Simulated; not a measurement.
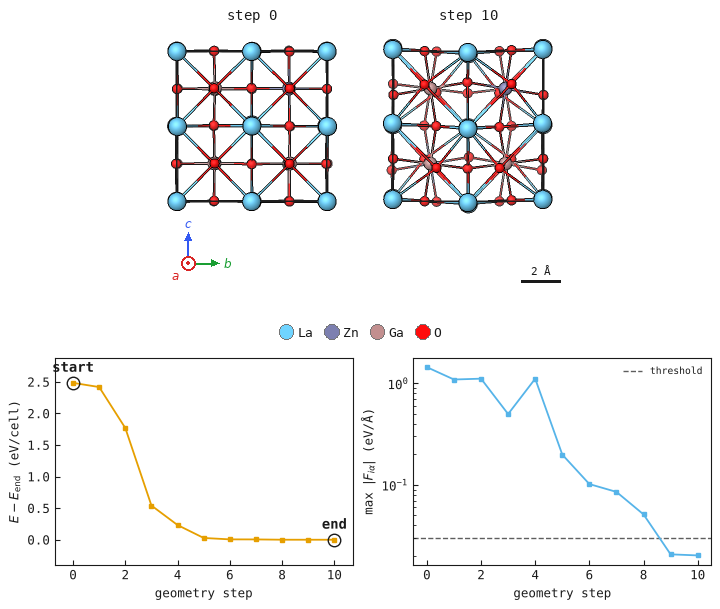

First and last geometry of a relaxation of a defect cell of composition La₈Zn₂Ga₆O₂₄, with the history of the run. Style: ball-and-stick. Shown: the cell of the calculation, along the a axis.

All numbers below come from an electronic-structure code, DFT, PBEsol, PAW, plane waves. Set-up: plane-wave cutoff 420 eV; k-point mesh 1 × 1 × 1; mesh shifted by (0.25, 0.25, 0.25); no spin polarisation; atoms relaxed in a fixed cell; force threshold 0.03 eV/Å; at most 80 steps.

**Did the run converge, and what did it change?**

It converged. Over 10 geometry steps the energy falls by 2.485 eV per cell of the calculation. Largest force component: 1.4 eV/Å at the start, 0.02 eV/Å at the end. The largest moves, 0.42 Å, are those of O atoms. By element the largest moves are O 0.42 Å, La 0.19 Å, Ga 0.05 Å, Zn 0.04 Å. The cell doesn't change. Near-neighbour distances that change, for instance: La–O 2.703 → 3.228 Å, La–O 2.707 → 3.200 Å, La–O 2.737 → 3.216 Å, La–O 2.750 → 3.227 Å. Among the angles between lasting bonds that change: Zn–O–Ga 179.9° → 155.7°, Zn–O–Ga 178.8° → 156.0°, Zn–O–Ga 179.8° → 157.4°. The run took 42 s on 7 threads of Arm Neoverse-V2, peak memory 1.1 GiB.

Limits of the set-up: the periodic images lie only 7.7 Å apart, so the values are limited by the cell's size.
